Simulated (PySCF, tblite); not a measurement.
# C₂H₆Cl₂GeNSi radical: geometry, infrared bands and EPR parameters

Wanted: the infrared bands and EPR parameters of C₂H₆Cl₂GeNSi radical (`C=[C](Cl)[Ge@@H]([Cl])[N][SiH3]`), by calculation.

Computed with tblite 0.8.0 and PySCF 2.14.0, with density-fitted response routines of our own, on a single molecule in the gas phase. Atoms count from 0, in the outputs and in this text.

## 1. The starting structure

13 atoms, charge 0, multiplicity 2; geometry from: force field or distance geometry start.

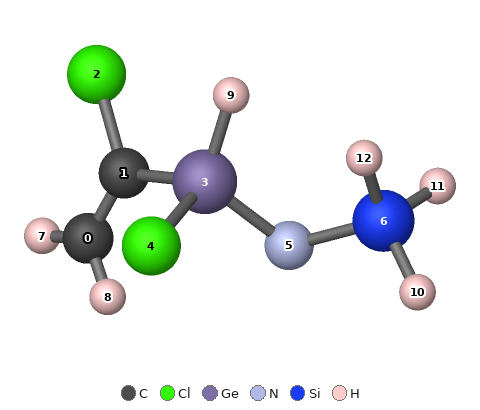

The starting geometry (carbon dark grey, chlorine green, germanium purple, nitrogen light blue, silicon blue, hydrogen pink), atoms numbered.

## 2. Relaxing the molecule with GFN2-xTB

What the job is given:

```
{"job": {"kind": "relax", "xc": "GFN2-xTB", "basis": "xTB"}, "charge": 0, "multiplicity": 2}
C      2.598300     0.798000    -0.108900
C      1.908500    -0.341200    -0.169000
Cl     2.644400    -1.791700    -0.845400
Ge     0.121400    -0.492400     0.501100
Cl     0.126900     0.041800     2.621600
N     -0.927800     0.751800    -0.378900
Si    -2.637300     0.234700    -0.446400
H      3.607100     0.920200    -0.473600
H      2.084200     1.642200     0.331800
H     -0.356900    -1.949100     0.329300
H     -3.492400     1.227100     0.179000
H     -2.975100    -0.009000    -1.851800
H     -2.705700    -1.032000     0.293500
```

Started as:

```bash
OMP_NUM_THREADS=1 python probes_run.py task.json out
```

The driver reads the jobs from task.json and runs them one after another.

What it wrote:

```text
step      E/eV     max force
  0    -625.10923    1.882
  1    -625.22805    1.142
  2    -625.27647    0.896
  3    -625.29642    0.410
  4    -625.32287    0.538
  5    -625.34552    0.550
  6    -625.36571    0.477
  7    -625.38795    0.514
  8    -625.40647    0.433
  9    -625.42820    0.454
 10    -625.44721    0.497
 11    -625.46172    0.399
 12    -625.47500    0.363
 13    -625.48846    0.372
 14    -625.50090    0.305
 15    -625.51170    0.320
 16    -625.52141    0.251
 17    -625.53014    0.284
 18    -625.53849    0.216
 19    -625.54582    0.230
 20    -625.55107    0.215
 21    -625.55497    0.174
 22    -625.55771    0.144
 23    -625.55990    0.148
 24    -625.56285    0.177
 25    -625.56688    0.186
 26    -625.57050    0.159
 27    -625.57229    0.102
 28    -625.57326    0.085
 29    -625.57428    0.129
 30    -625.57569    0.165
 31    -625.57754    0.170
 32    -625.57939    0.138
 33    -625.58092    0.111
 34    -625.58225    0.121
 35    -625.58372    0.140
 36    -625.58547    0.146
 37    -625.58736    0.145
 38    -625.58917    0.137
 39    -625.59122    0.168
 40    -625.59360    0.201
 41    -625.59672    0.236
 42    -625.60106    0.256
 43    -625.60587    0.216
 44    -625.60927    0.158
 45    -625.61157    0.133
 46    -625.61347    0.146
 47    -625.61603    0.191
 48    -625.61932    0.233
 49    -625.62230    0.123
 50    -625.62233    0.364
 51    -625.62543    0.119
 52    -625.62675    0.102
 53    -625.63052    0.123
 54    -625.63400    0.255
 55    -625.63803    0.189
 56    -625.64328    0.207
 57    -625.64780    0.135
 58    -625.64925    0.158
 59    -625.65179    0.130
 60    -625.65456    0.118
 61    -625.65932    0.153
 62    -625.66248    0.156
 63    -625.66713    0.132
 64    -625.66921    0.129
 65    -625.67078    0.079
 66    -625.67192    0.105
 67    -625.67386    0.129
 68    -625.67567    0.114
 69    -625.67741    0.110
 70    -625.67841    0.084
 71    -625.67925    0.059
 72    -625.67969    0.048
 73    -625.67994    0.045
 74    -625.68014    0.042
 75    -625.68034    0.040
 76    -625.68055    0.046
 77    -625.68076    0.037
 78    -625.68094    0.049
 79    -625.68108    0.059
 80    -625.68127    0.063
 81    -625.68146    0.051
 82    -625.68161    0.032
 83    -625.68170    0.022
 84    -625.68175    0.021
 85    -625.68181    0.033
 86    -625.68188    0.034
 87    -625.68193    0.026
 88    -625.68199    0.017
 89    -625.68204    0.017
 90    -625.68210    0.016
 91    -625.68213    0.014
 92    -625.68215    0.009
```

Along the way: (not every step is listed)

```
step  energy from step 0 (eV)  largest force (eV/Å)
   0                   0.0000                1.8818
   1                  -0.1188                1.1425
   2                  -0.1672                0.8963
   3                  -0.1872                0.4100
   4                  -0.2136                0.5383
   5                  -0.2363                0.5500
   6                  -0.2565                0.4766
   7                  -0.2787                0.5141
   8                  -0.2972                0.4331
  15                  -0.4025                0.3198
  22                  -0.4485                0.1440
  29                  -0.4651                0.1292
  36                  -0.4762                0.1464
  43                  -0.4966                0.2160
  50                  -0.5131                0.3637
  57                  -0.5386                0.1346
  64                  -0.5600                0.1289
  71                  -0.5700                0.0589
  78                  -0.5717                0.0494
  85                  -0.5726                0.0328
  87                  -0.5727                0.0262
  88                  -0.5728                0.0168
  89                  -0.5728                0.0169
  90                  -0.5729                0.0159
  91                  -0.5729                0.0145
  92                  -0.5729                0.0090
```

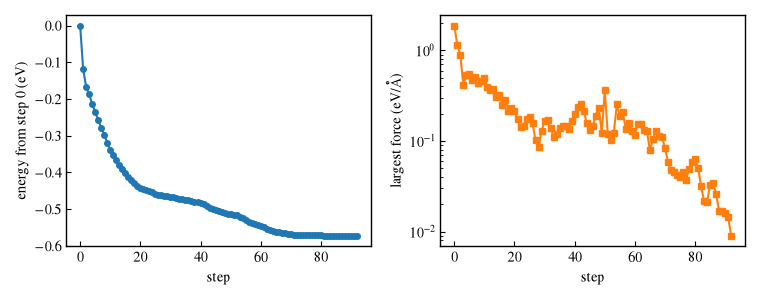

Energy and force, step by step.

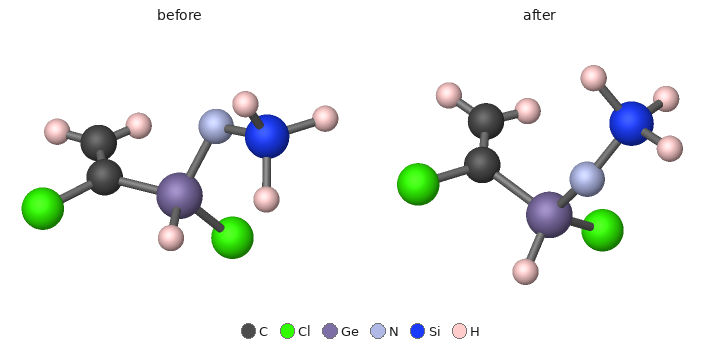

Before and after, at one scale.

Close pairs (by a distance rule), those that changed most:

```
   bond  before (Å)  after (Å)  change (Å)
 Ge3–N5       1.850      1.754      -0.096
 N5–Si6       1.787      1.692      -0.095
 C1–Ge3       1.915      2.006      +0.091
Ge3–Cl4       2.187      2.117      -0.070
 C1–Cl2       1.762      1.708      -0.054
 Ge3–H9       1.543      1.510      -0.032
Si6–H10       1.452      1.470      +0.018
  C0–C1       1.333      1.318      -0.015
```

The final coordinates are the input of the step that follows.

## 3. Vibrational analysis with GFN2-xTB

What the job is given:

```
{"job": {"kind": "ir", "xc": "GFN2-xTB", "basis": "xTB"}, "charge": 0, "multiplicity": 2}
C      2.134175     0.967381    -0.299061
C      1.764787    -0.294628    -0.204708
Cl     2.523705    -1.549931    -1.079002
Ge     0.254193    -0.973207     0.927231
Cl     0.302267     0.109881     2.745642
N     -1.258403    -0.765574     0.064352
Si    -2.436584     0.289953    -0.536487
H      2.954948     1.296979    -0.917039
H      1.614761     1.716822     0.275369
H      0.464348    -2.446675     1.184031
H     -2.460894     1.597000     0.135772
H     -2.152844     0.468931    -1.969102
H     -3.708848    -0.416446    -0.344726
```

What it wrote:

```text
mode    cm-1     km/mol
  1      -7.3      0.60
  2      30.1      0.84
  3      42.5      1.05
  4      59.6      2.57
  5      87.3      0.61
  6     132.4      8.72
  7     140.2     13.46
  8     191.0     11.24
  9     275.4     15.26
 10     347.1     36.42
 11     358.3     25.25
 12     436.9      7.87
 13     456.5     15.87
 14     496.9     51.73
 15     538.4     72.99
 16     613.8     89.97
 17     632.7    102.03
 18     661.6     21.97
 19     707.0     45.23
 20     719.8     77.13
 21     746.4    104.25
 22     765.6    258.05
 23     874.5     32.76
 24    1025.1    104.17
 25    1055.8     41.07
 26    1361.2     11.37
 27    1643.1     24.79
 28    1884.2    231.93
 29    2147.1    200.47
 30    2169.4    202.48
 31    2194.2     23.63
 32    3071.4      1.23
 33    3106.3     14.60
```

Which atoms move in the most intense modes:

```
cm⁻¹  km/mol                               atoms
 614    90.0                             H9 93 %
 633   102.0                             H9 86 %
 746   104.2        H10 57 %, H12 26 %, H11 14 %
 766   258.1        H11 35 %, H10 35 %, H12 20 %
1025   104.2  H7 22 %, H8 21 %, N5 20 %, C1 17 %
1884   231.9                             H9 99 %
2147   200.5                  H11 83 %, H10 12 %
2169   202.5                  H10 67 %, H12 24 %
```

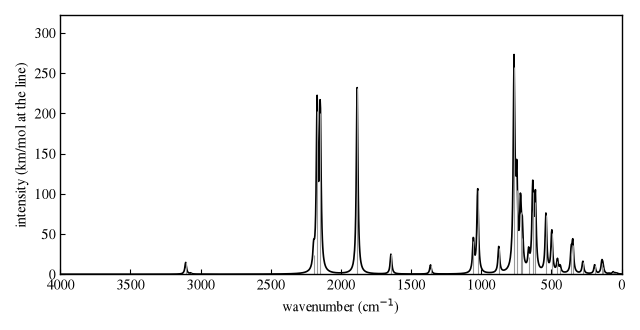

The infrared spectrum from these modes, unscaled. Lines are broadened to a width of 14 cm⁻¹ (Lorentzian).

## 4. g tensor and hyperfine couplings: B3LYP/def2-TZVP-core+pcH-1

Settings changed since step 3:

```diff
@@ -1,2 +1,2 @@
-{"job": {"kind": "ir", "xc": "GFN2-xTB", "basis": "xTB"}, "charge": 0, "multiplicity": 2}
+{"job": {"kind": "epr", "basis": "pcH-1"}, "charge": 0, "multiplicity": 2}
 C      2.134175     0.967381    -0.299061
```

Level: UKS B3LYP, def2-TZVP-core on Ge, pcH-1 on C Cl H N Si, non-relativistic, mean-field spin-orbit, GIAO.

What it wrote:

```text
UKS, coarse grid
  cycle   1  E = -3421.36149280  |g| = 1.40e+00
  cycle   2  E = -3421.02222494  |g| = 1.29e+00
  cycle   3  E = -3421.24144821  |g| = 7.74e-01
  cycle   4  E = -3421.49388895  |g| = 2.99e-01
  cycle   5  E = -3421.53076222  |g| = 4.70e-02
  cycle   6  E = -3421.53179509  |g| = 2.43e-02
  cycle   7  E = -3421.53212006  |g| = 1.08e-02
  cycle   8  E = -3421.53220007  |g| = 6.15e-03
  cycle   9  E = -3421.53224490  |g| = 2.04e-03
  cycle  10  E = -3421.53226519  |g| = 1.57e-03
  cycle  11  E = -3421.53228222  |g| = 1.40e-03
  cycle  12  E = -3421.53230224  |g| = 1.19e-03
  cycle  13  E = -3421.53231851  |g| = 9.76e-04
  cycle  14  E = -3421.53234063  |g| = 8.55e-04
  cycle  15  E = -3421.53234026  |g| = 6.23e-04
UKS, final grid
  cycle   1  E = -3421.53236980  |g| = 3.98e-04
  cycle   2  E = -3421.53236996  |g| = 6.52e-04
  cycle   3  E = -3421.53237024  |g| = 1.77e-04
  cycle   4  E = -3421.53237045  |g| = 1.56e-04
  cycle   5  E = -3421.53237074  |g| = 1.33e-04
  cycle   6  E = -3421.53237112  |g| = 9.59e-05
  cycle   7  E = -3421.53237125  |g| = 4.21e-05
  cycle   8  E = -3421.53237126  |g| = 1.59e-05
E = -3421.53237126 Eh   <S^2> = 0.7546 (exact 0.7500)
g shifts (ppm)      1          2          3
  rmc          -198       -198       -198
  gc             24         24         43
  oz_so        -378       1035      14785
  total        -551        861      14631
hyperfine (MHz)  atom isotope    a_iso     a_fc   dipolar eigenvalues
    0   13C       3.17       3.17     -1.98     -1.16      3.14
    1   13C      54.30      54.26     -6.63     -6.05     12.68
    2  35Cl       0.23       0.16     -2.46     -1.90      4.37
    3  73Ge      20.32      20.65     -1.09      0.37      0.72
    4  35Cl      -1.56      -1.55     -1.49     -0.87      2.37
    5   14N      30.38      30.03    -38.00    -36.80     74.79
    6  29Si      44.01      44.09     -2.80     -0.43      3.24
    7    1H       7.31       7.31     -1.53     -0.99      2.52
    8    1H       1.53       1.53     -1.93     -0.11      2.04
    9    1H      19.46      19.46     -3.68     -2.60      6.28
   10    1H      -5.74      -5.74     -3.16     -2.80      5.96
   11    1H     114.68     114.67     -4.08     -1.36      5.44
   12    1H      99.12      99.10     -4.30     -1.89      6.19
```

Wall time 4.9 min (1 thread of Arm Neoverse V1, shared host); peak memory 1.5 GiB.

Principal g values 2.00177, 2.00318, 2.01695; g(iso) = 2.00730, against 2.00232 for a free electron.

Hyperfine couplings; where a row names several nuclei, a(iso) is their mean (it holds for fast rotation or exchange) and the dipolar term the largest among them:

```
       nuclei  isotope  a(iso) (MHz)  a(iso) (G, at g = 2.0023)  largest dipolar term (MHz)
H10, H11, H12       1H          69.4                       24.7                         6.2
           C1      13C          54.3                       19.4                        12.7
          Si6     29Si          44.0                       15.7                         3.2
           N5      14N          30.4                       10.8                        74.8
          Ge3     73Ge          20.3                        7.3                        -1.1
           H9       1H          19.5                        6.9                         6.3
           H7       1H           7.3                        2.6                         2.5
           C0      13C           3.2                        1.1                         3.1
          Cl4     35Cl          -1.6                       -0.6                         2.4
           H8       1H           1.5                        0.5                         2.0
          Cl2     35Cl           0.2                        0.1                         4.4
```

Mulliken spin populations:

C0 0.02; C1 0.05; Cl2 0.01; Ge3 -0.03; Cl4 0.00; N5 0.89; Si6 -0.06; H7 0.00; H8 0.00; H9 0.01; H10 0.00; H11 0.06; H12 0.05

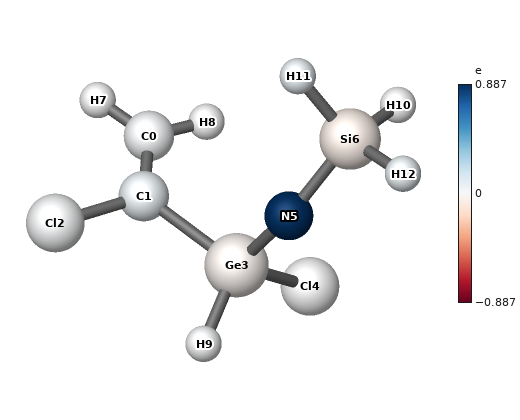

Mulliken spin populations, as colours on the atoms.

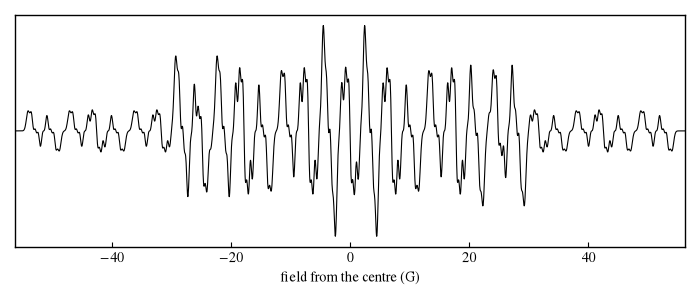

First-order isotropic spectrum (first derivative, main isotopes with spin only, couplings over 0.8 MHz, Gaussian width 0.3 G; couplings of the frozen geometry, rotation of groups not averaged beyond the rows shown).

Orbitals, density, ELF and potential are computed afterwards from the orbital file.

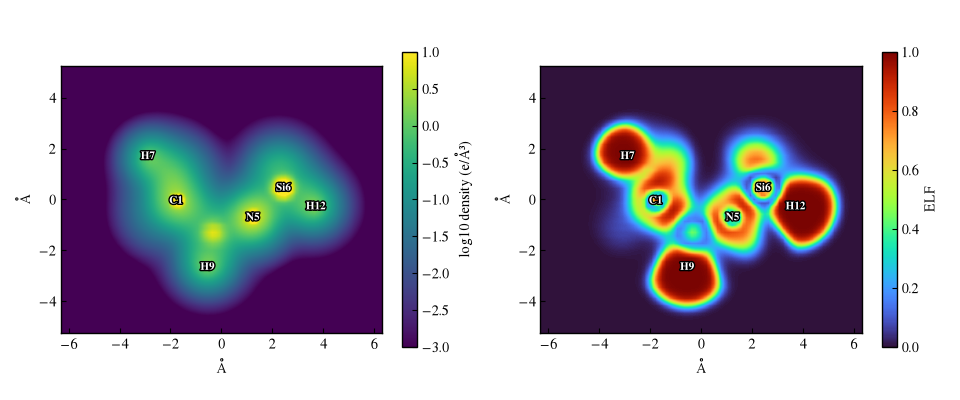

Density (left) and ELF (right) in a plane through or near 6 of the atoms.

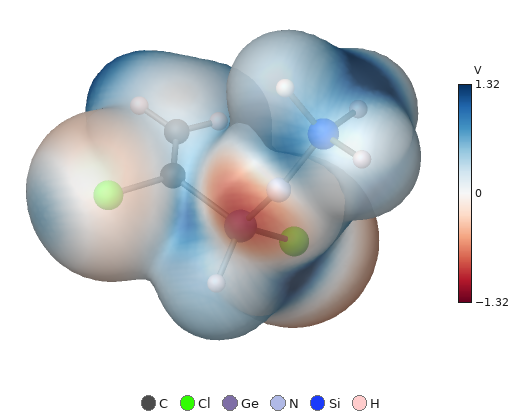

The potential that a unit positive charge feels on the 0.002 e/bohr³ surface, from -0.72 V near N5 to 1.32 V near H10.

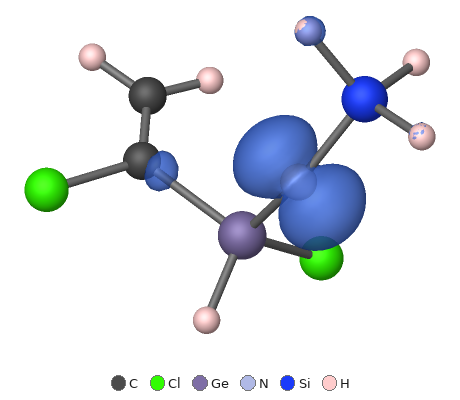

Spin density at ±0.07 e/Å³ (alpha excess blue, beta excess red).

## 5. What came out

| quantity | value |
| --- | --- |
| strongest single infrared mode (GFN2-xTB) | 766 cm⁻¹, 258 km/mol |
| zero-point energy (GFN2-xTB) | 41.4 kcal/mol |
| g(iso) (B3LYP) | 2.00730 |
| ⟨S²⟩ | 0.755 (exact 0.75) |
| largest a(iso) (averaged by class) | 1H on H10, H11, H12, 69.4 MHz |
| potential on the surface of density 0.002 e/bohr³, 1st and 99th percentile | -0.72 V and 1.32 V |

**Reading.** Over 92 steps the energy fell by 0.573 eV; of the close pairs, Ge3–N5 changed most, 1.850 to 1.754 Å. The lowest mode is slightly imaginary (7i cm⁻¹), a soft motion within the noise of the Hessian, so the minimum is not strictly shown. The strongest single mode, at 766 cm⁻¹, is carried by H11, H10, H12. GFN2-xTB is a fitted tight-binding method: band positions and strengths are rough. Its intensities can rank the bands wrongly. Most of the unpaired spin sits on N5 (0.89 e). The isotropic g lies 5.0 ppt above the free-electron value. The hyperfine terms hold no scalar relativity, which the heavier nuclei need. The conformer search found further structures of the same energy, which may be mirror or relabelled copies of this one.
